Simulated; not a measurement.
# Hubbard U and Hund's J across 1T sheet with Se

Aim: constrained-RPA parameters of 1T sheet with Se on one footing (t2g + anion p).

Gaps and energies not marked as measured are computed: unnamed code, constrained RPA on non-magnetic parents, plane waves, PAW.

## Step 1: Method

The program's search for lower electronic states was switched off, so nothing shows that the parent states are the lowest. For each crystal the target bands are projected on local orbitals, and the static interaction is screened in the RPA by all transitions but those within the target. U, U′ and J are Kanamori means over the shell.

The input for TiSe2 (1T sheet):

```yaml
crystal:
  lattice:
    - [0.0, 2.50360319, 2.50360319]
    - [2.50360319, -2.50360319, 0.0]
    - [17.15388013, 17.15388013, -17.15388013]
  atoms:
    - { symbol: Ti, position: [0.0, 0.0, 0.318997104] }
    - { symbol: Se, position: [0.3333333333, 0.6666666667, 0.3710382025] }
    - { symbol: Se, position: [0.6666666667, 0.3333333333, 0.2669560056] }
  periodic: [true, true, false]
kpoints:
  mp_grid: { grid: [12, 12, 1] }
hamiltonian:
  xc: pbe
scf:
  occupations: { method: gaussian, width: 0.08 }
  n_extra_bands: 19
  max_iter: 150
  lower_state_search: "off"
output:
  crpa:
    kmesh: [6, 6, 1]
    target_bands: [v6, c3]
    projections:
      - { species: Ti, l: d, shell: 3, orbitals: [dxz, dyz, dxy] }
      - { species: Se, l: p, shell: 4 }
  local_orbitals:
    kmesh: [12, 12, 1]
    orbitals:
      - { species: Ti, l: d, shell: 3, orbitals: [dxz, dyz, dxy] }
      - { species: Se, l: p, shell: 4 }
    window: { bands: [v6, c3] }
    seedname: lo
```

## Step 2: The series

| crystal | shell | start | response mesh | electrons in window | width W (eV) | bare V (eV) | U (eV) | J (eV) | U/V | U/W | time |
| --- | --- | --- | --- | --- | --- | --- | --- | --- | --- | --- | --- |
| TiSe2 (1T sheet) | Ti t2g | PBE | 6×6×1 | 12.0 | 6.72 | 16.00 | 4.96 | 0.46 | 0.31 | 0.7 | 8.9 min |
| VSe2 (1T sheet) | V t2g | PBE | 6×6×1 | 13.0 | 7.10 | 17.38 | 4.61 | 0.49 | 0.27 | 0.6 | 2.9 min |
| FeSe2 (1T sheet) | Fe t2g | PBE | 6×6×1 | 16.0 | 6.90 | 21.34 | 3.82 | 0.57 | 0.18 | 0.6 | 4.6 min |
| TcSe2 (1T sheet) | Tc t2g | LDA | 6×6×1 | 15.0 | 8.79 | 13.88 | 3.45 | 0.39 | 0.25 | 0.4 | 8.4 min |
| RuSe2 (1T sheet) | Ru t2g | LDA | 6×6×1 | 16.0 | 6.59 | 14.95 | 3.77 | 0.42 | 0.25 | 0.6 | 9.3 min |
| RhSe2 (1T sheet) | Rh t2g | LDA | 6×6×1 | 17.0 | 6.38 | 15.90 | 3.59 | 0.45 | 0.23 | 0.6 | 11 min |
| ReSe2 (1T sheet) | Re t2g | PBE | 6×6×1 | 15.0 | 8.69 | 12.91 | 3.53 | 0.37 | 0.27 | 0.4 | 7.7 min |
| IrSe2 (1T sheet) | Ir t2g | PBE | 6×6×1 | 17.0 | 6.41 | 14.21 | 3.53 | 0.41 | 0.25 | 0.6 | 12 min |

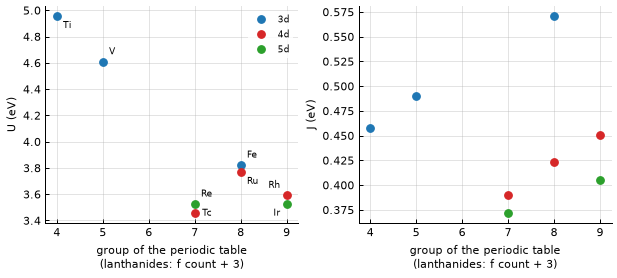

U and J by metal.

## Step 3: One more member

ZrSe2 (1T sheet) has a window 7.3 eV wide with 12.0 electrons and a bare V of 11.3 eV.

Q: What U and J would the series suggest, and what came out?

The nearest members by anion, row and atomic number, TcSe2 (1T sheet) and RuSe2 (1T sheet), keep 25 % of V, which suggests U near 2.8 eV. The run gave U = 4.62 eV and J = 0.34 eV.

## Step 4: Results

- TiSe2 (1T sheet): U 4.96 eV, J 0.46 eV
- VSe2 (1T sheet): U 4.61 eV, J 0.49 eV
- FeSe2 (1T sheet): U 3.82 eV, J 0.57 eV
- ZrSe2 (1T sheet): U 4.62 eV, J 0.34 eV
- TcSe2 (1T sheet): U 3.45 eV, J 0.39 eV
- RuSe2 (1T sheet): U 3.77 eV, J 0.42 eV
- RhSe2 (1T sheet): U 3.59 eV, J 0.45 eV
- ReSe2 (1T sheet): U 3.53 eV, J 0.37 eV
- IrSe2 (1T sheet): U 3.53 eV, J 0.41 eV

In words: U runs from 3.45 eV (TcSe2 (1T sheet)) to 4.96 eV (TiSe2 (1T sheet)), and the share of the bare interaction that survives from 18 to 41 %. By row, the means over the first table are V 18.2 and J 0.51 eV (3d, 3 crystals), V 14.9 and J 0.42 eV (4d, 3 crystals) and V 13.6 and J 0.39 eV (5d, 2 crystals). The rows hold different fillings, which move V as well. Still, both heavier rows lie under 3d, whose shell is the most compact. Along the 3d row with Se the bare V rises as the shell contracts, and U falls, since screening grows faster. Along the 4d row with Se the bare V rises as the shell contracts, and U does not follow V: screening varies with filling and with the bands left outside the window. J keeps 73 % of its bare value on average, far more than U does. The parent state is non-magnetic and the interaction static (zero frequency); U depends on the window and the orbitals, so it belongs to this model alone. Cells that were relaxed were relaxed without spin, which shrinks those whose real ions carry large moments. Spin-orbit coupling, which is strong for atoms this heavy, is left out.

Wall times in the study that this comes from, which may hold more runs than are used here (3 atoms), on shared hosts:

| run | level | formula | k-mesh | cutoff | screening k-mesh | empty bands | hardware | runs | wall time |
| --- | --- | --- | --- | --- | --- | --- | --- | --- | --- |
| cell relaxation | LDA | RuSe2; RhSe2; TcSe2 | 6×6×1 | 420 eV to 500 eV | – | – | 4 threads of Arm Neoverse V1 | 3 | 8.2 to 17 s each |
| SCF and bands | LDA | RuSe2; RhSe2; TcSe2 | 12×12×1 | 420 eV to 500 eV | – | – | 4 threads of Arm Neoverse V1 | 3 | 11 to 13 s each |
| SCF and constrained RPA | LDA | various | 6×6×1 to 12×12×1 | 420 eV to 580 eV | 3×3×1 to 6×6×1 | – | 4 threads of Arm Neoverse V1 | 18 | 76 s to 16 min each |
| SCF and constrained RPA (altered settings) | LDA | RuSe2; RhSe2; TcSe2 | 12×12×1 | 420 eV to 500 eV | 1×1×1 to 6×6×1 | various | 4 threads of Arm Neoverse V1 | 4 | 24 to 95 s each |
| SCF and constrained RPA | r2SCAN | RuSe2 | 12×12×1 | 500 eV | 6×6×1 | – | 4 threads of Arm Neoverse V1 | 1 | 20 min |
| cell relaxation | PBE | various | 6×6×1 to 9×9×1 | 420 eV | – | – | 8 threads of Arm Neoverse V2 | 4 | 3.5 to 5.3 s each |
| SCF and bands | PBE | various | 6×6×1 to 12×12×1 | 420 eV | – | – | 8 threads of Arm Neoverse V2 | 4 | 4 to 4.4 s each |
| SCF and constrained RPA | PBE | various | 6×6×1 to 12×12×1 | 420 eV to 844 eV | 3×3×1 to 9×9×1 | – | 8 threads of Arm Neoverse V2 | 25 | 25 s to 13 min each |
| SCF and constrained RPA (altered settings) | PBE | ZrSe2; IrSe2 | 6×6×1 | 420 eV | 1×1×1 to 6×6×1 | various | 8 threads of Arm Neoverse V2 | 4 | 7.7 to 23 s each |
| cell relaxation | PBE | TiSe2; ReSe2 | 6×6×1 to 9×9×1 | 420 eV | – | – | 4 threads of Arm Neoverse V1 | 2 | 9 to 17 s each |
| SCF and bands | PBE | TiSe2; IrSe2; ReSe2 | 6×6×1 to 12×12×1 | 420 eV | – | – | 4 threads of Arm Neoverse V1 | 3 | 9.4 to 12 s each |
| SCF and constrained RPA | PBE | TiSe2; IrSe2; ReSe2 | 6×6×1 to 12×12×1 | 420 eV | 3×3×1 to 6×6×1 | – | 4 threads of Arm Neoverse V1 | 14 | 66 s to 18 min each |
| SCF and constrained RPA (altered settings) | PBE | TiSe2; IrSe2; ReSe2 | 6×6×1 to 12×12×1 | 420 eV | 6×6×1 | 44 to 50 | 4 threads of Arm Neoverse V1 | 5 | 33 to 54 s each |
| SCF and constrained RPA | LDA | IrSe2 | 6×6×1 | 420 eV | 6×6×1 | – | 8 threads of Arm Neoverse V2 | 1 | 5.2 min |

[Logs are printed without paths, hosts, clocks, repeated set-up lines and the standing remarks that a program may print on its own settings, such as how far it seeks lower states.]

[Hosts, paths, dates, database ids (printed as entryN), source tags and the programs' standing remarks are cut or masked in the printed files.]
